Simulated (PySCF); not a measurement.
# Geometry relaxation, with input and output: Si₂H₃Cl

- system: Si₂H₃Cl, SMILES [SiH3][Si]Cl
- method: PBE0-D3(BJ)/def2-SVP geometry optimisation, gas phase (PySCF 2.14.0)

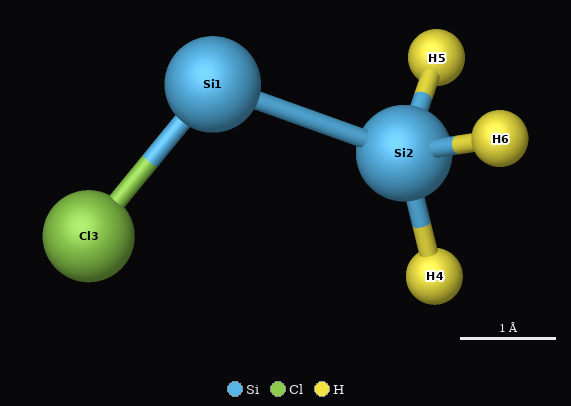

Fig. 1: The starting structure (ball-and-stick view, seen at a tilt; atoms are numbered from 1 in the order of the input).

## Results in brief

```csv
quantity,value
outcome,converged
total energy,−1040.250047 hartree
dipole moment,0.70 D
point group,Cs
hardware,"1 CPU thread, shared host"
wall time,12 s
peak memory,0.35 GiB
```

## The input
```
{"job": {"xc": "PBE0", "basis": "def2-SVP", "d3": "d3bj", "grid": 2, "kind": "geom", "shake": 0.01}, "charge": 0, "multiplicity": 1}
Si     1.440351    -0.974603     0.354324
Si    -0.634427     0.037412    -0.001652
Cl     2.844903     0.416726    -0.273364
H     -0.929871     1.366555    -0.556722
H     -1.390553    -0.906840    -0.853811
H     -1.309361     0.028744     1.308134
```

The first line tells a small driver script what to run in PySCF; the rest is the geometry in Å.

Launch command:
```bash
OMP_NUM_THREADS=1 python <driver script> task.json out
```

## The program's output
```
step   0  E = -1040.24555886  max force = 0.013452
step   1  E = -1040.24955159  max force = 0.004049
step   2  E = -1040.24979714  max force = 0.002416
step   3  E = -1040.25002017  max force = 0.001250
step   4  E = -1040.25004006  max force = 0.000838
step   5  E = -1040.25004743  max force = 0.000138
optimisation converged
```

## Trajectory as extended XYZ (Å, eV, eV/Å), 6 frames, from step=0 to step=5
```
6
Properties=species:S:1:pos:R:3:forces:R:3 step=0 energy=-28306.52346
Si    1.4404   -0.9746    0.3543    0.4803  -0.6917   0.2761
Si   -0.6344    0.0374   -0.0016   -0.4689   0.4136  -0.2475
Cl    2.8449    0.4167   -0.2734    0.0995   0.3262  -0.1462
H    -0.9299    1.3666   -0.5567    0.2099   0.5385  -0.2516
H    -1.3905   -0.9068   -0.8538   -0.1478  -0.4247  -0.1988
H    -1.3094    0.0287    1.3081   -0.1730  -0.1618   0.5680
6
Properties=species:S:1:pos:R:3:forces:R:3 step=1 energy=-28306.63211
Si    1.4719   -1.0292    0.3756    0.2082   0.1240  -0.0597
Si   -0.6572    0.0211    0.0069   -0.1375  -0.0549   0.0196
Cl    2.7303    0.5150   -0.3172   -0.0785  -0.0962   0.0437
H    -0.7716    1.3919   -0.5747    0.1065   0.0259  -0.0200
H    -1.4186   -0.9393   -0.8594   -0.0480  -0.0049  -0.0197
H    -1.3337    0.0085    1.3457   -0.0507   0.0062   0.0362
6
Properties=species:S:1:pos:R:3:forces:R:3 step=2 energy=-28306.63879
Si    1.4827   -1.0257    0.3733    0.1242   0.0493  -0.0258
Si   -0.6625    0.0118    0.0112   -0.1096  -0.0482   0.0254
Cl    2.7240    0.5250   -0.3209   -0.0566  -0.0390   0.0197
H    -0.7404    1.3851   -0.5739    0.0675   0.0046  -0.0064
H    -1.4341   -0.9383   -0.8614   -0.0132   0.0226   0.0040
H    -1.3485    0.0101    1.3486   -0.0124   0.0107  -0.0169
6
Properties=species:S:1:pos:R:3:forces:R:3 step=3 energy=-28306.64486
Si    1.5030   -1.0266    0.3712   -0.0317  -0.0643   0.0259
Si   -0.6692   -0.0100    0.0202    0.0044  -0.0196   0.0106
Cl    2.6890    0.5532   -0.3283    0.0151   0.0602  -0.0215
H    -0.6673    1.3645   -0.5697   -0.0018  -0.0058   0.0039
H    -1.4616   -0.9304   -0.8644    0.0056   0.0175   0.0027
H    -1.3727    0.0173    1.3480    0.0084   0.0119  -0.0216
6
Properties=species:S:1:pos:R:3:forces:R:3 step=4 energy=-28306.64540
Si    1.5058   -1.0306    0.3713   -0.0306  -0.0431   0.0165
Si   -0.6682   -0.0155    0.0214    0.0140  -0.0112   0.0030
Cl    2.6761    0.5629   -0.3277    0.0169   0.0431  -0.0134
H    -0.6527    1.3587   -0.5686   -0.0052  -0.0028   0.0016
H    -1.4654   -0.9280   -0.8659    0.0019   0.0075  -0.0001
H    -1.3745    0.0204    1.3465    0.0030   0.0065  -0.0076
6
Properties=species:S:1:pos:R:3:forces:R:3 step=5 energy=-28306.64560
Si    1.5070   -1.0350    0.3702   -0.0067  -0.0040  -0.0009
Si   -0.6663   -0.0198    0.0210    0.0058  -0.0017  -0.0028
Cl    2.6666    0.5726   -0.3229    0.0048   0.0071   0.0030
H    -0.6448    1.3541   -0.5690   -0.0017   0.0001  -0.0014
H    -1.4679   -0.9267   -0.8673   -0.0014  -0.0013  -0.0006
H    -1.3735    0.0229    1.3449   -0.0008  -0.0002   0.0026
```

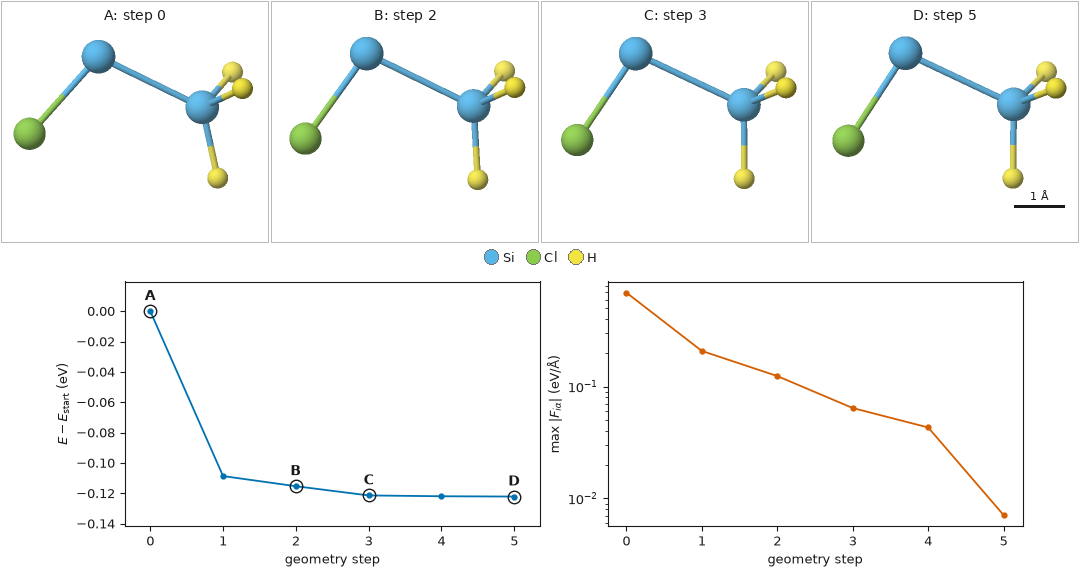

Fig. 2: Frames of the relaxation (ball-and-stick view, seen at a tilt) above the curves, on which the letters mark them (steps are counted from 0).

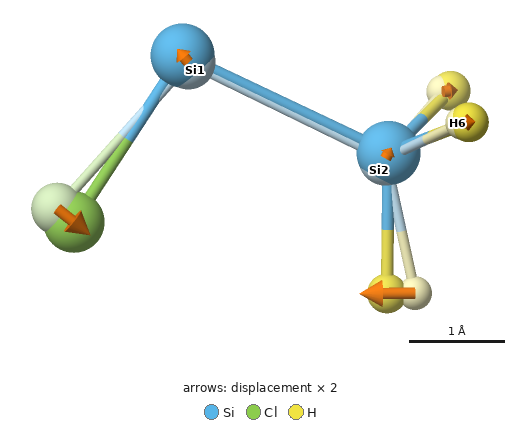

Fig. 3: Start (faint) and end (solid) with the displacements as orange arrows, magnified 2 times (ball-and-stick view, seen at a tilt). The two geometries are laid on each other by the best rigid fit. The largest move after the best rigid fit is that of H4, 0.30 Å. Largest moves by element: H 0.30 Å, Cl 0.23 Å, Si 0.09 Å. Distances before and after: Si1–Si2 2.336 → 2.424 Å, Si1–Cl3 2.074 → 2.100 Å, Si2–H4 1.470 → 1.495 Å, Si2–H5 1.480 → 1.501 Å. Among the angles that change: Si1–Si2–H4 128.9° → 115.4°, Si2–Si1–Cl3 105.4° → 97.3°, H4–Si2–H6 104.4° → 109.2°. The energy falls by 0.122 eV in 5 geometry steps. Largest force component: 0.69 eV/Å at the start, 0.0071 eV/Å at the end. (Atoms are counted from 1 in the order of the input.)

Hardware used: one thread of Arm Neoverse V1. The machine was shared with other jobs.
